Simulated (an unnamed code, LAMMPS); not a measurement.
# Hybrid functionals on glassy CaAl2Si6O16 (125 atoms), part 3 of 4

Aim: see how levels and forces of glassy CaAl2Si6O16 (125 atoms) change from semilocal to hybrid functionals, and at what cost.

unnamed code; Kohn-Sham DFT, PBE, PAW (set soft_2), plane waves.

The cell: 10 Al, 5 Ca, 80 O and 30 Si. The quench rate of 10 K/ps far exceeds what a furnace or splat quench reaches. The starting topology of bonds comes from the classical model. The Brillouin zone is sampled at Γ only, in a cell whose shortest periodic width is 12 Å.

So far. Step 5 (Functional r2SCAN (500 eV)): Forces differ from the reference by 125 meV/Å r.m.s., 10 % of their size; the pressure by -4.9 GPa and the gap by +0.57 eV. Step 6 (Functional LDA): Forces differ from the reference by 153 meV/Å r.m.s., 13 % of their size; the pressure by -7.5 GPa and the gap by -0.17 eV.

## 7. Functional PBE0

PBE0 mixes in a quarter of exact exchange at all ranges.

This step: Kohn-Sham DFT, PBE0, PAW (set soft_2), plane waves (unnamed code).

input.yaml

```yaml
crystal:
  lattice:
    - [11.75268, 0.0, 0.0]
    - [0.0, 11.75268, 0.0]
    - [0.0, 0.0, 11.75268]
  atoms:
    [... the 125 atom lines of step 3 ...]
kpoints:
  mp_grid: { grid: [1, 1, 1] }
hamiltonian:
  xc: pbe0
scf:
  occupations: { method: fixed }
output:
  forces: true
  stress: true
  populations: true
  dos:
    method: { smearing: { sigma: 0.08 } }
    de: 0.1
    projected: { site_lists: { Al: [Al], Ca: [Ca], O: [O], Si: [Si] } }
  eigenvalues: true
```

Launch:

```sh
$ dft run input.yaml --threads 6 --pin off --max-ram 102400MiB --backend cuda --events-out ev --progress --plain --runs-dir out
```

Numbers of over 12 decimals in the logs are rounded to 6 here.

The log of the run:

```text
[...]
GPU FFT provider: cuFFT
GPU libraries: cuBLAS 13.8.2, cuFFT 12.4.0, cuSOLVER 12.3.4
Crystal: 125 atoms, lattice volume = 1623.345 Å³
Basis set: ecut = 420 eV, 31559 PW (Γ), exchange–correlation on 160×160×160 points (8 copies of the dense FFT grid, shifted against one another)
Bands: 465, of which v1, the nominal top of the filled ones, is band 340 counted from 1 (339 counted from 0)
Symmetry: 1 space group operations
[...]
k-points: 1
[...]
GPU buffer pool allocated for 512000 grid points (all kernels)
[...]
SCF iter   1: F=—  HF=-79066.802523 eV  |F-HF|=—  |Δ(HF+E_count)|=         —  Δρ=2.22e-3  dr2=1.08e-1  ethr=1.77e-3  ⟨swp⟩=10.0  Hψ=3410  notcnv=0  reapply=1
[...]
SCF iter   4: F=-79066.814127 eV  HF=-79066.814223 eV  |F-HF|=9.58e-5  |Δ(HF+E_count)|=   3.35e-3  Δρ=3.05e-4  dr2=1.08e-3  ethr=5.10e-7  ⟨swp⟩=4.0  Hψ=1328  notcnv=0
SCF 1 stopped early in 4 iterations: F = -79066.814127 eV  dr2 = 1.08e-3
[...]
GPU FFT provider: cuFFT
GPU libraries: cuBLAS 13.8.2, cuFFT 12.4.0, cuSOLVER 12.3.4
[...]
GPU buffer pool allocated for 512000 grid points (all kernels)
[...]
Exchange kernel: α = 0.2500, full range, Wigner–Seitz truncation, v(0) = 4733.8740 eV·Å³, q-mesh 1×1×1, nearest image of the exchange supercell L = 11.75 Å, pair-density grid 60×60×60, without the augmentation charges, whose exchange is taken in its separable form (sized by the pseudopotential files, [...]
Frozen-core exchange: fock
SCF iter   1: F=—  HF=-79099.111781 eV  |F-HF|=—  |Δ(HF+E_count)|=         —  Δρ=6.55e-3  dr2=6.50e-1  ethr=1.59e-6  ⟨swp⟩=10.0  Hψ=3308  notcnv=0  reapply=1
[...]
SCF iter   7: F=-79099.162072 eV  HF=-79099.162075 eV  |F-HF|=3.21e-6  |Δ(HF+E_count)|=   7.22e-5  Δρ=3.00e-5  dr2=1.85e-5  ethr=1.10e-9  ⟨swp⟩=3.0  Hψ=2267  notcnv=0
SCF 2 stopped early in 7 iterations: F = -79099.162072 eV  dr2 = 1.85e-5
[...]
hybrid outer 1: dexx = +3.178e-1 eV, tail = 3.06e-4 eV
GPU FFT provider: cuFFT
GPU libraries: cuBLAS 13.8.2, cuFFT 12.4.0, cuSOLVER 12.3.4
GPU buffer pool allocated for 512000 grid points (all kernels)
[...]
Frozen-core exchange: fock
SCF iter   1: F=—  HF=-79099.159320 eV  |F-HF|=—  |Δ(HF+E_count)|=         —  Δρ=3.80e-5  dr2=1.63e-5  ethr=2.25e-7  ⟨swp⟩=7.0  Hψ=1299  notcnv=0
[...]
SCF iter   5: F=—  HF=-79099.159322 eV  |F-HF|=—  |Δ(HF+E_count)|=   8.95e-8  Δρ=1.32e-6  dr2=2.04e-8  ethr=7.97e-12 (applied; sched 3.68e-12)  ⟨swp⟩=12.0  Hψ=1675  notcnv=0
SCF iter   6: F=-79099.159322 eV  HF=-79099.159322 eV  |F-HF|=1.75e-9  |Δ(HF+E_count)|=   4.63e-9  Δρ=3.91e-7  dr2=2.08e-9  ethr=5.03e-12 (applied; sched 2.88e-12)  ⟨swp⟩=4.0  Hψ=1050  notcnv=0
SCF 3 converged in 6 iterations: F = -79099.159322 eV  dr2 = 2.08e-9
[...]
Free energy (F): -79099.159322 eV
Frozen-core exchange: fock
[...]
Internal energy: -79099.159322 eV  (E = F + TS)
E sigma→0 (E₀):  -79099.159322 eV
Fermi energy:    2.851171 eV
[...]
Σ components = -79099.159322   (vs F -79099.159322, Δ=0.00e0)
--- Forces (eV/Å), atoms counted from 1 ---
  atom   1  Al     2.99699394    -1.57905264    -1.09728996
  atom   2  Al    -1.12066635    -1.48830270    -1.60165488
  atom   3  Al    -0.61472813     1.05618023     0.71291011
  atom   4  Al     0.30551636    -0.82677818     0.28311381
[...]
atom 125  Si    -0.65098436     0.58425887     1.14562340
  max |Σ_I F_I| component: 5.04e-5 eV/Å
--- Stress (GPa, compression-positive) ---
        0.732205       0.852992       0.873078
        0.852984       5.092123       0.328790
        0.873080       0.328787       1.504040
  P = ⅓ Tr σ = 2.4428 GPa (24.428 kbar)
--- Band table (eV) ---
[...]
--- Löwdin populations: 125 sites ---
  site symbol       q [e]
     0     Al      1.6050
     1     Al      1.5857
     2     Al      1.7304
[...]
124     Si      2.1956
  spilling = 0.012658 (of n_electrons = 680.000000)
```

Wall time 55 s (1 × NVIDIA H100 80GB HBM3 with 6 threads of AMD EPYC 7R13 (Zen 3), shared host); peak memory 5 GiB; 3.3 min of CPU time.

That memory is the host's; the program planned up to 5.4 GiB on the GPU.

Forces differ from the reference by 163 meV/Å r.m.s., 13 % of their size; the pressure by -4.9 GPa and the gap by +2.4 eV.

## 8. Functional PBEsol

PBEsol restores the gradient expansion of exchange for slowly varying densities and usually gives shorter bonds in solids than PBE.

This step: Kohn-Sham DFT, PBEsol, PAW (set soft_2), plane waves (unnamed code).

Changes to input.yaml since step 7:

```diff
@@ -10,3 +10,3 @@
 hamiltonian:
-  xc: pbe0
+  xc: pbesol
 scf:
```

The log of the run:

```text
[...]
GPU FFT provider: cuFFT
GPU libraries: cuBLAS 13.8.2, cuFFT 12.4.0, cuSOLVER 12.3.4
Crystal: 125 atoms, lattice volume = 1623.345 Å³
Basis set: ecut = 420 eV, 31559 PW (Γ), exchange–correlation on 160×160×160 points (8 copies of the dense FFT grid, shifted against one another)
Bands: 465, of which v1, the nominal top of the filled ones, is band 340 counted from 1 (339 counted from 0)
Symmetry: 1 space group operations
[...]
k-points: 1
[...]
GPU buffer pool allocated for 512000 grid points (all kernels)
[...]
SCF iter   1: F=—  HF=-77867.406447 eV  |F-HF|=—  |Δ(HF+E_count)|=         —  Δρ=1.21e-2  dr2=1.88e0  ethr=1.77e-3  ⟨swp⟩=6.0  Hψ=1829  notcnv=0  defer=123
[...]
SCF iter   9: F=—  HF=-77866.884097 eV  |F-HF|=—  |Δ(HF+E_count)|=   1.14e-6  Δρ=4.72e-6  dr2=3.23e-7  ethr=1.79e-10  ⟨swp⟩=2.0  Hψ=625  notcnv=0  defer=122
SCF iter  10: F=-77866.884098 eV  HF=-77866.884097 eV  |F-HF|=4.20e-8  |Δ(HF+E_count)|=   1.61e-7  Δρ=1.08e-6  dr2=2.74e-8  ethr=1.47e-11  ⟨swp⟩=19.0  Hψ=3597  notcnv=0
SCF 1 converged in 10 iterations: F = -77866.884098 eV  dr2 = 2.74e-8
[...]
SCF converged after 10 iterations
Free energy (F): -77866.884098 eV
[...]
Internal energy: -77866.884098 eV  (E = F + TS)
E sigma→0 (E₀):  -77866.884098 eV
Fermi energy:    4.329487 eV
[...]
Σ components = -77866.884098   (vs F -77866.884098, Δ=0.00e0)
--- Forces (eV/Å), atoms counted from 1 ---
  atom   1  Al     2.91943820    -1.55399526    -1.08185246
  atom   2  Al    -1.02343524    -1.41559718    -1.71356063
  atom   3  Al    -0.53734559     0.95331965     0.60065369
  atom   4  Al     0.27987346    -0.88366228     0.34440727
[...]
atom 125  Si    -0.62794896     0.58279022     1.08654741
  max |Σ_I F_I| component: 5.73e-5 eV/Å
--- Stress (GPa, compression-positive) ---
        2.873557       0.785742       0.839996
        0.785738       6.889385       0.290358
        0.839996       0.290356       3.366927
  P = ⅓ Tr σ = 4.3766 GPa (43.766 kbar)
--- Band table (eV) ---
[...]
--- Löwdin populations: 125 sites ---
  site symbol       q [e]
     0     Al      1.6863
     1     Al      1.6686
     2     Al      1.8151
[...]
124     Si      2.2801
  spilling = 0.012953 (of n_electrons = 680.000000)
```

The job ended after 4 s (1 × NVIDIA H100 80GB HBM3 with 6 threads; peak memory 1.2 GiB).

That memory is the host's; the program planned up to 4.8 GiB on the GPU.

Forces differ from the reference by 50 meV/Å r.m.s., 4.1 % of their size; the pressure by -3.0 GPa and the gap by -0.077 eV.

## 9. Functional B3LYP

B3LYP mixes in a fifth of exact exchange at all ranges, with LYP correlation.

This step: Kohn-Sham DFT, B3LYP, PAW (set soft_2), plane waves (unnamed code).

Changes to input.yaml since step 8:

```diff
@@ -10,3 +10,3 @@
 hamiltonian:
-  xc: pbesol
+  xc: b3lyp
 scf:
```

The log of the run:

```text
[...]
GPU FFT provider: cuFFT
GPU libraries: cuBLAS 13.8.2, cuFFT 12.4.0, cuSOLVER 12.3.4
Crystal: 125 atoms, lattice volume = 1623.345 Å³
Basis set: ecut = 420 eV, 31559 PW (Γ), exchange–correlation on 160×160×160 points (8 copies of the dense FFT grid, shifted against one another)
Bands: 465, of which v1, the nominal top of the filled ones, is band 340 counted from 1 (339 counted from 0)
Symmetry: 1 space group operations
[...]
k-points: 1
[...]
GPU buffer pool allocated for 512000 grid points (all kernels)
[...]
SCF iter   1: F=—  HF=-79390.651591 eV  |F-HF|=—  |Δ(HF+E_count)|=         —  Δρ=1.40e-2  dr2=1.99e0  ethr=1.77e-3  ⟨swp⟩=10.0  Hψ=3400  notcnv=0  reapply=1
[...]
SCF iter   4: F=—  HF=-79390.070590 eV  |F-HF|=—  |Δ(HF+E_count)|=   1.84e-3  Δρ=7.07e-4  dr2=4.82e-3  ethr=1.79e-6  ⟨swp⟩=4.0  Hψ=1209  notcnv=0
SCF iter   5: F=-79390.070495 eV  HF=-79390.070615 eV  |F-HF|=1.20e-4  |Δ(HF+E_count)|=   2.51e-5  Δρ=1.53e-4  dr2=2.76e-4  ethr=7.09e-7  ⟨swp⟩=4.0  Hψ=1204  notcnv=0
SCF 1 stopped early in 5 iterations: F = -79390.070495 eV  dr2 = 2.76e-4
[...]
GPU FFT provider: cuFFT
GPU libraries: cuBLAS 13.8.2, cuFFT 12.4.0, cuSOLVER 12.3.4
[...]
GPU buffer pool allocated for 512000 grid points (all kernels)
[...]
Frozen-core exchange: fock
SCF iter   1: F=—  HF=-79445.275360 eV  |F-HF|=—  |Δ(HF+E_count)|=         —  Δρ=5.49e-3  dr2=4.87e-1  ethr=4.06e-7  ⟨swp⟩=11.0  Hψ=3396  notcnv=0  reapply=1
[...]
SCF iter   6: F=—  HF=-79445.242412 eV  |F-HF|=—  |Δ(HF+E_count)|=   1.47e-3  Δρ=1.23e-4  dr2=2.27e-4  ethr=3.01e-8  ⟨swp⟩=6.0  Hψ=1636  notcnv=0
SCF iter   7: F=-79445.242343 eV  HF=-79445.242350 eV  |F-HF|=6.41e-6  |Δ(HF+E_count)|=   6.27e-5  Δρ=2.36e-5  dr2=1.48e-5  ethr=3.01e-8  ⟨swp⟩=3.0  Hψ=1118  notcnv=0
SCF 2 stopped early in 7 iterations: F = -79445.242343 eV  dr2 = 1.48e-5
[...]
hybrid outer 1: dexx = +1.619e-1 eV, tail = 1.38e-4 eV
GPU FFT provider: cuFFT
GPU libraries: cuBLAS 13.8.2, cuFFT 12.4.0, cuSOLVER 12.3.4
GPU buffer pool allocated for 512000 grid points (all kernels)
[...]
Frozen-core exchange: fock
SCF iter   1: F=—  HF=-79445.241088 eV  |F-HF|=—  |Δ(HF+E_count)|=         —  Δρ=4.21e-5  dr2=2.15e-5  ethr=1.02e-7  ⟨swp⟩=7.0  Hψ=1262  notcnv=0
[...]
SCF iter   5: F=-79445.241083 eV  HF=-79445.241083 eV  |F-HF|=4.51e-10  |Δ(HF+E_count)|=   9.15e-9  Δρ=3.89e-7  dr2=2.53e-9  ethr=9.14e-12 (applied; sched 4.02e-12)  ⟨swp⟩=3.0  Hψ=1044  notcnv=0
SCF 3 converged in 5 iterations: F = -79445.241083 eV  dr2 = 2.53e-9
[...]
Free energy (F): -79445.241083 eV
Frozen-core exchange: fock
[...]
Internal energy: -79445.241083 eV  (E = F + TS)
E sigma→0 (E₀):  -79445.241083 eV
Fermi energy:    3.223581 eV
[...]
Σ components = -79445.241083   (vs F -79445.241083, Δ=-1.46e-11)
--- Forces (eV/Å), atoms counted from 1 ---
  atom   1  Al     2.94348742    -1.54965828    -1.07691875
  atom   2  Al    -1.16173335    -1.51728243    -1.58110441
  atom   3  Al    -0.59003737     1.07935742     0.68508935
  atom   4  Al     0.29000986    -0.79227539     0.22698795
[...]
atom 125  Si    -0.59798582     0.56527289     1.15123933
  max |Σ_I F_I| component: 2.76e-4 eV/Å
--- Stress (GPa, compression-positive) ---
        2.541186       0.827530       0.921567
        0.827540       6.878390       0.283671
        0.921563       0.283676       3.318316
  P = ⅓ Tr σ = 4.2460 GPa (42.460 kbar)
--- Band table (eV) ---
[...]
--- Löwdin populations: 125 sites ---
  site symbol       q [e]
     0     Al      1.6066
     1     Al      1.5829
     2     Al      1.7230
[...]
124     Si      2.1870
  spilling = 0.012438 (of n_electrons = 680.000000)
```

The job ended after 58 s (1 × NVIDIA H100 80GB HBM3 with 6 threads; peak memory 5 GiB).

That memory is the host's; the program planned up to 5.4 GiB on the GPU.

Forces differ from the reference by 150 meV/Å r.m.s., 12 % of their size; the pressure by -3.1 GPa and the gap by +2.0 eV.

## 10. A run with a doubtful setting

The input is spoilt on purpose; the run shows how that looks.

This step: Kohn-Sham DFT, PBE, PAW (set soft_2), localised support functions (low) (unnamed code).

input.yaml, the sections that differ from step 9:

```yaml
hamiltonian:
  xc: pbe
scf:
  occupations: { method: tetrahedron }
  eigensolver: { kind: { support_functions: { accuracy: low } } }
  max_iter: 50
output:
  forces: true
# crystal, kpoints: as in step 9
```

The log of the run:

```text
Error: scf.eigensolver.kind.support_functions with scf.occupations.method: tetrahedron|tetrahedron_uncorrected — tetrahedra are not implemented on support functions; set another scf.occupations.method, or use scf.eigensolver.kind: auto
```

The job ended after 0.05 s (6 threads; peak memory 0.044 GiB).

The run ended with an error.

The program's message: “Error: scf.eigensolver.kind.support_functions with scf.occupations.method: tetrahedron|tetrahedron_uncorrected — tetrahedra are not implemented on support functions; set another scf.occupations.method …”

The fault in the input: tetrahedra on support functions (support_functions.accuracy = "low" and scf.occupations.method = "tetrahedron"). The fix is to go back to the occupations of the reference.

## 11. All settings compared

Differences are against the plane-wave reference (Kohn-Sham DFT, PBE, PAW (set soft_2), plane waves), whose r.m.s. force component is 1.22 eV/Å. Times are for 1 × NVIDIA H100 80GB HBM3 with 6 threads of AMD EPYC 7R13 (Zen 3), shared host. The reference's time includes grids, which some other runs skip.

| run | Δ force, r.m.s. (meV/Å) | share of r.m.s. force (%) | Δ pressure (GPa) | Δ gap (eV) | cycles | time | host memory (GiB) | planned on the GPU (GiB) |
| --- | --- | --- | --- | --- | --- | --- | --- | --- |
| reference | - | - | - | - | 9 | 3.8 s | 1.2 | 4.8 |
| functional HSE06 | 160 | 13.1 | -4.83 | 1.64 | 16 | 47 s | 5.0 | 5.4 |
| functional r2SCAN (500 eV) | 125 | 10.3 | -4.86 | 0.566 | 10 | 5.4 s | 1.5 | 5.7 |
| functional LDA | 153 | 12.5 | -7.45 | -0.169 | 10 | 3 s | 1.2 | 4.9 |
| functional PBE0 | 163 | 13.3 | -4.94 | 2.41 | 17 | 55 s | 5.0 | 5.4 |
| functional PBEsol | 49.9 | 4.09 | -3.01 | -0.0773 | 10 | 4 s | 1.2 | 4.8 |
| functional B3LYP | 150 | 12.3 | -3.14 | 1.97 | 17 | 58 s | 5.0 | 5.4 |

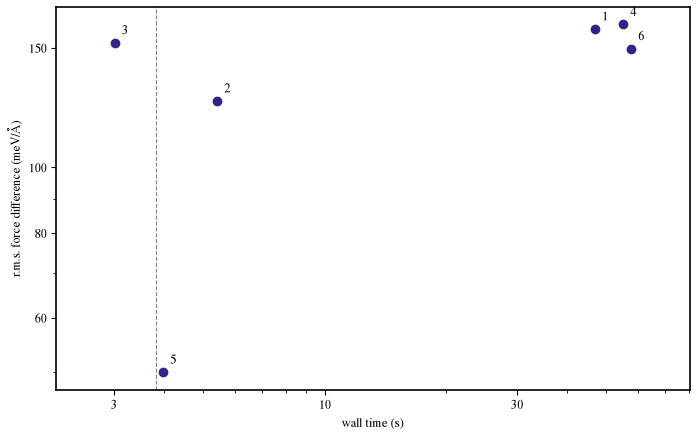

Force difference from the reference against wall time; the dashed line marks the reference's time. Points: 1 functional HSE06; 2 functional r2SCAN (500 eV); 3 functional LDA; 4 functional PBE0; 5 functional PBEsol; 6 functional B3LYP.

## 12. What the reference run shows

The comparisons rest on this run, so its electronic structure is set out here.

Neighbours are counted within 2.12 Å (O-Si), 2.43 Å (O-Al), 3.08 Å (O-Ca).

Length of the force by element and coordination:

```
element  coordination  atoms  mean length of the force (eV/Å)  spread  least   most
     Al           all     10                             2.25   0.857  0.981   3.50
     Al             4      9                             2.34   0.859  0.981   3.50
     Al             5      1                             1.45       0   1.45   1.45
     Ca           all      5                             1.01   0.308  0.652   1.42
     Ca             6      3                             1.20   0.253  0.843   1.42
     Ca             7      1                            0.789       0  0.789  0.789
     Ca             8      1                            0.652       0  0.652  0.652
      O           all     80                             1.72   0.867  0.495   4.71
      O             2     49                             1.66   0.920  0.579   4.71
      O             3     28                             1.91   0.733  0.689   3.77
      O             4      3                            0.875   0.282  0.495   1.17
     Si           all     30                             2.33    1.09  0.419   5.77
```

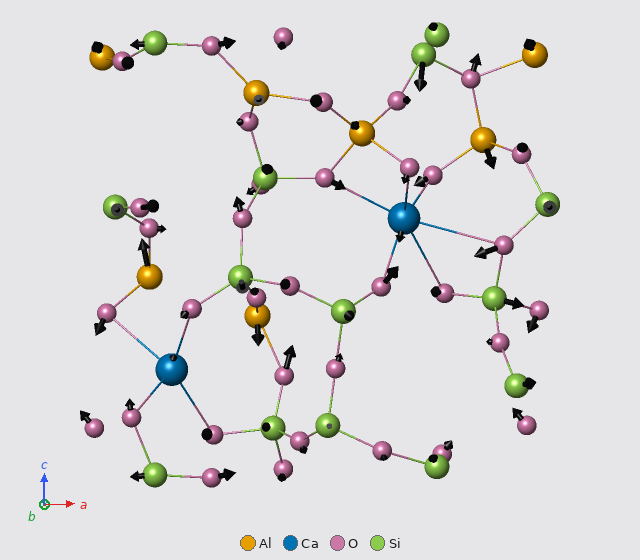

Forces as arrows; the longest in the cell is 5.77 eV/Å. Drawn is a slice 4 Å thick, seen along the normal of the ac plane. Bonds to atoms that aren't drawn are left out.

Löwdin charges by element and coordination (they lack the spilled electrons, 0.069 e an atom on average):

```
element  coordination  atoms  mean charge (e)  spread   least    most
     Al           all     10             1.34  0.0456    1.21    1.38
     Al             4      9             1.34  0.0469    1.21    1.38
     Al             5      1             1.37       0    1.37    1.37
     Ca           all      5             1.81  0.0106    1.79    1.83
     Ca             6      3             1.81  0.0024    1.81    1.82
     Ca             7      1             1.83       0    1.83    1.83
     Ca             8      1             1.79       0    1.79    1.79
      O           all     80           -0.836  0.0562   -1.04  -0.762
      O             2     49           -0.821  0.0498  -0.991  -0.764
      O             3     28           -0.857  0.0605   -1.04  -0.762
      O             4      3           -0.869   0.025  -0.903  -0.845
     Si           all     30             1.77  0.0313    1.69    1.83
```

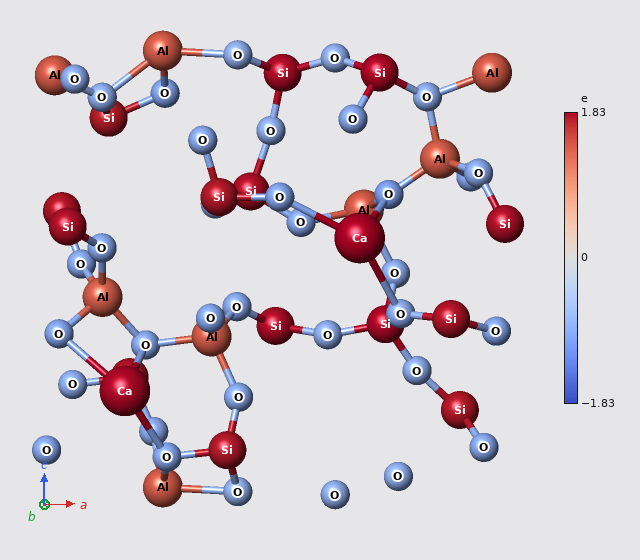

Atoms coloured by Löwdin charge. Drawn is a slice 4 Å thick, seen along the normal of the ac plane. Bonds to atoms that aren't drawn are left out.

States in the cell by windows of 1 eV, zero at the Fermi level; the larger projections on atomic orbitals stand beside the total:

| from (eV) | to (eV) | total | O p | Si p |
| --- | --- | --- | --- | --- |
| -10 | -9 | 13.8 | 9.7 | 1.1 |
| -9 | -8 | 20.8 | 15.0 | 2.2 |
| -8 | -7 | 33.9 | 25.7 | 5.1 |
| -7 | -6 | 34.6 | 26.9 | 4.3 |
| -6 | -5 | 49.4 | 40.3 | 4.5 |
| -5 | -4 | 70.7 | 61.4 | 4.0 |
| -4 | -3 | 78.6 | 71.6 | 2.5 |
| -3 | -2 | 77.2 | 72.4 | 1.6 |
| -2 | -1 | 59.9 | 57.0 | 0.8 |
| -1 | 0 | 26.7 | 25.4 | 0.5 |
| 0 | 1 | 1.6 | 1.5 | 0.0 |
| 1 | 3 | 0.0 | 0.0 | 0.0 |
| 3 | 4 | 2.0 | 0.0 | 0.1 |
| 4 | 5 | 18.2 | 0.8 | 1.5 |

The curve was stored every 0.100 eV, coarse against its broadening of 0.08 eV, so these counts are rough.

With fixed occupations the program's Fermi level is the highest filled level; weight inside the gap is the broadening of levels at its edges.

Between -26 and -10 eV lie 203 more states.

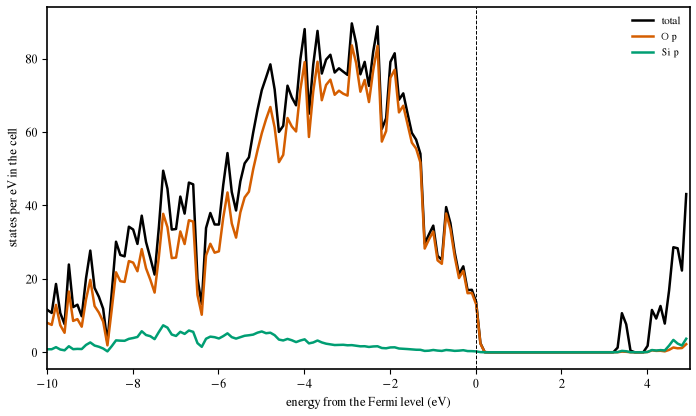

Total and projected density of states, with the broadening of the input.

The levels nearest the highest filled one (over half full), pooled over k-points and spins:

| level less the highest filled one (eV) | occupation |
| --- | --- |
| -0.477 | 2 |
| -0.431 | 2 |
| -0.307 | 2 |
| -0.245 | 2 |
| -0.114 | 2 |
| 0 | 2 |
| 3.45 | 0 |
| 4.14 | 0 |
| 4.33 | 0 |
| 4.52 | 0 |
| 4.61 | 0 |
| 4.68 | 0 |

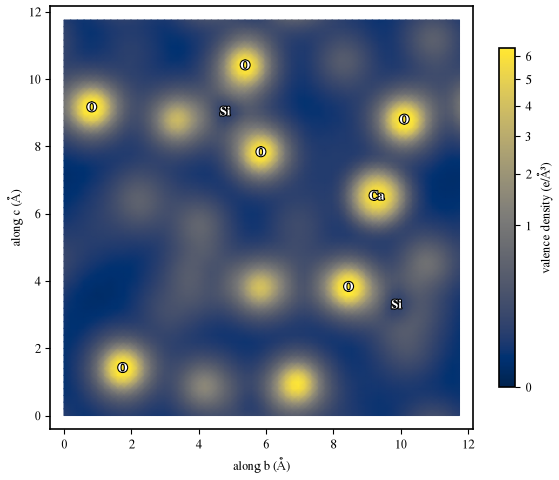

Valence density in the bc plane at fractional x = 0.400, with atoms of Ca and O and Si within 0.2 Å of it. It is the smooth field of the valence electrons, not physical close to the nuclei. The map starts off the cell's origin, so that atoms lie inside it. The colour scale is stretched toward low values.

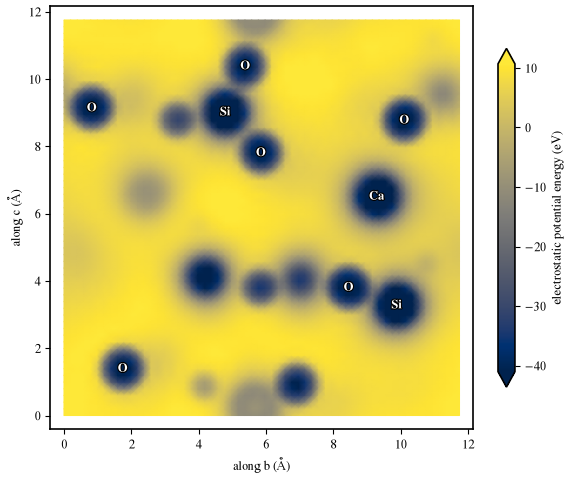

Electrostatic potential energy in the bc plane at fractional x = 0.400, with atoms of Ca and O and Si within 0.2 Å of it. With pseudopotentials it is smooth inside the atoms' cores, unlike the true potential. The map starts off the cell's origin, so that atoms lie inside it.

Mean Löwdin charges: Al +1.34, Ca +1.81, O -0.84, Si +1.77 e (they miss 1.3 % of the electrons, so they add up to more than the cell's charge).

[end of part 3 of 4]

[Logs are printed without paths, hosts, clocks, repeated set-up lines and the standing remarks that a program may print on its own settings, such as how far it seeks lower states.]

[Hosts, paths, dates, database ids (printed as entryN), source tags and the programs' standing remarks are cut or masked in the printed files.]
